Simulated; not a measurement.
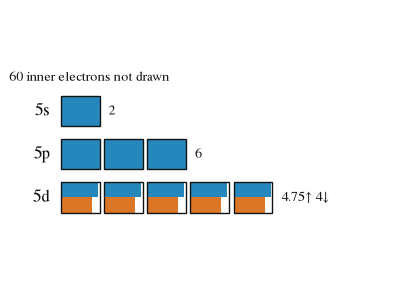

**Figure 1.** The outer shells as the input fills them: a box for each of the 2l + 1 orbitals, shaded by the share of the shell that is filled, up spin in the upper half and down spin in the lower, with the electron count at the right.

**Ir (charge +0.25): atomic calculation**

System: Ir with charge +0.25 in the configuration [Xe] 4f14 5d8.75 (5d: 4.75 up, 4 down).
Method: scalar-relativistic Kohn-Sham, r2SCAN, spin-polarised, spherical densities, finite nucleus (the in-house radial solver).

### Input
```
Z 77
configuration [Xe] 4f14 5d4.75 5d4
relativity scalar-relativistic
functional r2scan,r2scan
spin polarised
nucleus finite rms 5.4032 fm
c 137.035999084
```

Energies in input and log are in hartree, lengths in bohr (the nuclear radius in fm).

### The program's output
```
1s      1   1.0000       -2800.14785006
2s      1   1.0000        -490.76866045
2p      1   3.0000        -426.29989170
3s      1   1.0000        -115.09657649
3p      1   3.0000         -96.15875920
3d      1   5.0000         -75.25901961
4s      1   1.0000         -24.69905583
4p      1   3.0000         -18.46061492
4d      1   5.0000         -10.75514710
4f      1   7.0000          -2.20827502
5s      1   1.0000          -3.58306460
5p      1   3.0000          -1.98567902
5d      1   4.7500          -0.23118902
1s      2   1.0000       -2800.14795961
2s      2   1.0000        -490.76632572
2p      2   3.0000        -426.29808431
3s      2   1.0000        -115.09632501
3p      2   3.0000         -96.15832126
3d      2   5.0000         -75.25766059
4s      2   1.0000         -24.69719129
4p      2   3.0000         -18.45900042
4d      2   5.0000         -10.75320755
4f      2   7.0000          -2.20518289
5s      2   1.0000          -3.56911159
5p      2   3.0000          -1.96758064
5d      2   4.0000          -0.21096144
Etot -17826.038396617576
Ekin 19810.802859807103
Encl -44235.25682174568
Eh 6945.224206876786
Exc -346.8086415557889
err 4.240398179480502e-06
it 13
```

### Orbitals

| orbital | occupation | energy (eV) | ⟨r⟩ (bohr) | outer maximum (bohr) |
| --- | --- | --- | --- | --- |
| 1s down | 1 | −76195.9 | 0.01744 | 0.0108 |
| 1s up | 1 | −76195.9 | 0.01744 | 0.0108 |
| 2s up | 1 | −13354.5 | 0.07360 | 0.0623 |
| 2s down | 1 | −13354.4 | 0.07360 | 0.0623 |
| 2p up | 3 | −11600.2 | 0.06624 | 0.0514 |
| 2p down | 3 | −11600.2 | 0.06624 | 0.0514 |
| 3s up | 1 | −3131.9 | 0.1903 | 0.175 |
| 3s down | 1 | −3131.9 | 0.1903 | 0.175 |
| 3p up | 3 | −2616.6 | 0.1912 | 0.174 |
| 3p down | 3 | −2616.6 | 0.1912 | 0.174 |
| 3d up | 5 | −2047.9 | 0.1733 | 0.142 |
| 3d down | 5 | −2047.9 | 0.1733 | 0.142 |
| 4s up | 1 | −672.096 | 0.4233 | 0.397 |
| 4s down | 1 | −672.045 | 0.4233 | 0.397 |
| 4p up | 3 | −502.339 | 0.4502 | 0.417 |
| 4p down | 3 | −502.295 | 0.4502 | 0.417 |
| 4d up | 5 | −292.662 | 0.4783 | 0.426 |
| 4d down | 5 | −292.610 | 0.4783 | 0.426 |
| 5s up | 1 | −97.500 | 0.9852 | 0.893 |
| 5s down | 1 | −97.120 | 0.9839 | 0.892 |
| 4f up | 7 | −60.090 | 0.5357 | 0.396 |
| 4f down | 7 | −60.006 | 0.5353 | 0.396 |
| 5p up | 3 | −54.033 | 1.145 | 1.01 |
| 5p down | 3 | −53.541 | 1.143 | 1.00 |
| 5d up | 4.75 | −6.291 | 1.804 | 1.32 |
| 5d down | 4 | −5.741 | 1.824 | 1.32 |

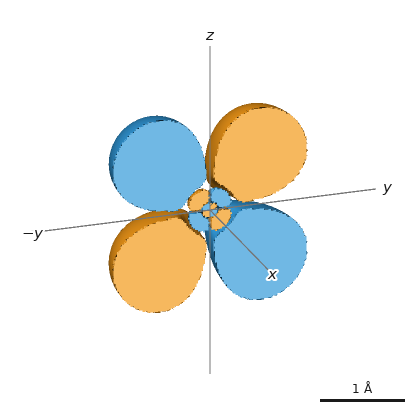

**Figure 2.** The 5d(yz) orbital of up spin. The surface of constant |ψ| that holds about 80 % of the electron is drawn, orange where ψ is positive and blue where it is negative, with the half in front of the yz plane cut away and the cut face painted. The radial function comes from the spherical calculation and is multiplied by a real spherical harmonic; the overall sign is chosen so that the largest lobe of P(r) is positive; at the scalar-relativistic level it is the large component. It has the nodal planes xy and xz and 2 radial nodes, at r = 0.200 and 0.588 bohr. The outermost maximum of P² lies at 1.32 bohr, ⟨r⟩ = 1.80 bohr, 90 % of the charge lies within 2.90 bohr, and the eigenvalue is −6.29 eV, with 4.75 electrons in the shell for this spin.

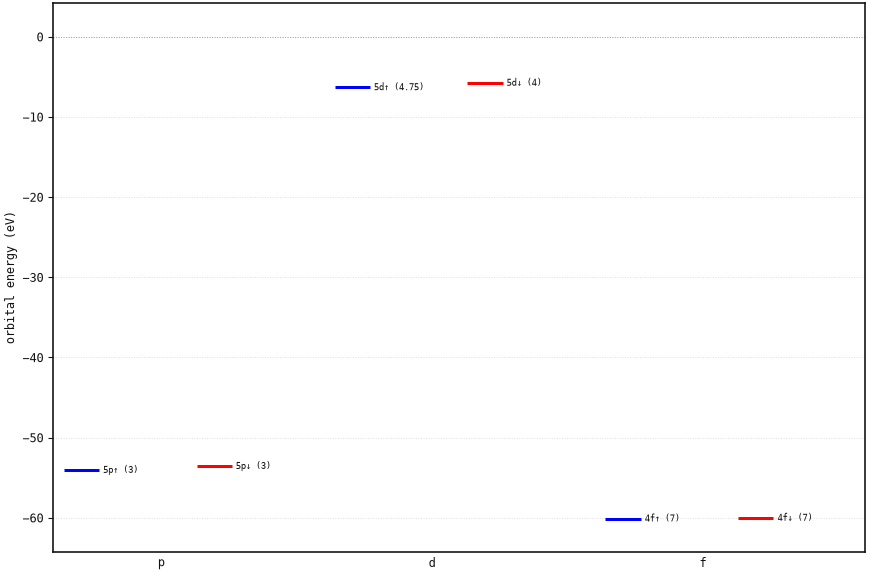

**Figure 3.** The outer levels are drawn (occupations in brackets, up spins at the left of each column and down spins at the right). The highest occupied level is 5d down at −5.74 eV. From the top down the occupied levels run 5d down (−5.74 eV), 5d up (−6.29 eV), 5p down (−53.5 eV), 5p up (−54.0 eV), 4f down (−60.0 eV), 4f up (−60.1 eV). The largest exchange splitting (down less up) among the shells drawn in both spins is that of 5d, 0.550 eV.

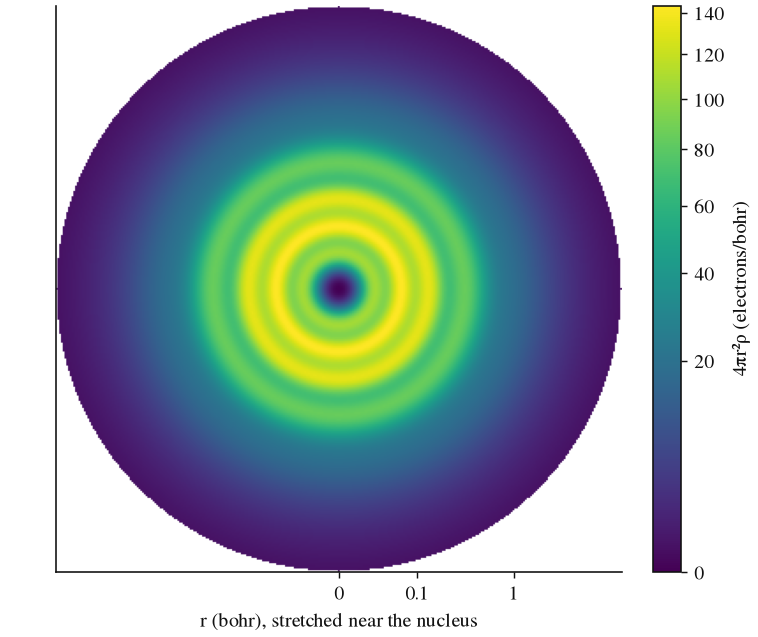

**Figure 4.** The radial density 4πr²ρ as a disc about the nucleus, with the radius drawn as r to the power 0.35. There are 4 maxima, at r = 0.0117, 0.0539, 0.150 and 0.392 bohr, parted by minima at 0.0225, 0.0966 and 0.278 bohr, inside which lie 1.9, 11.1 and 30.0 electrons. The configuration has 5 principal shells, so not every shell has a maximum of its own.

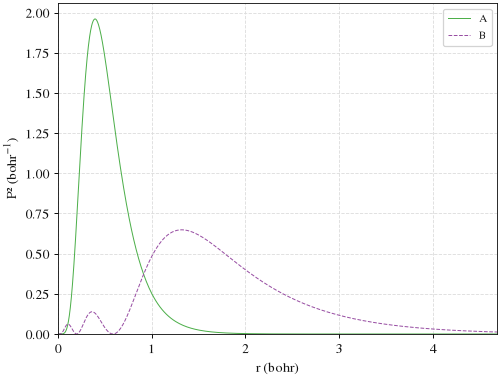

**Figure 5.** The radial probability densities P² of 4f up and 5d up. A is 4f up; B is 5d up. 4f up: outer maximum at 0.396 bohr, ⟨r⟩ = 0.536 bohr, 0 nodes, eigenvalue −60.1 eV; 5d up: outer maximum at 1.32 bohr, ⟨r⟩ = 1.80 bohr, 2 nodes, eigenvalue −6.29 eV.

### Results in brief

```tsv
quantity	value
outcome	converged
total energy	−17826.0384 hartree
kinetic energy	19810.8029 hartree
electron–nucleus energy	−44235.2568 hartree
Hartree energy	6945.2242 hartree
exchange–correlation energy	−346.808642 hartree
radius at density 0.001 e/bohr³	4.19 bohr
SCF iterations	13
hardware	1 CPU thread, shared host
```

Time and hardware: the run behind this took 0.29 s on one thread (processor not recorded).
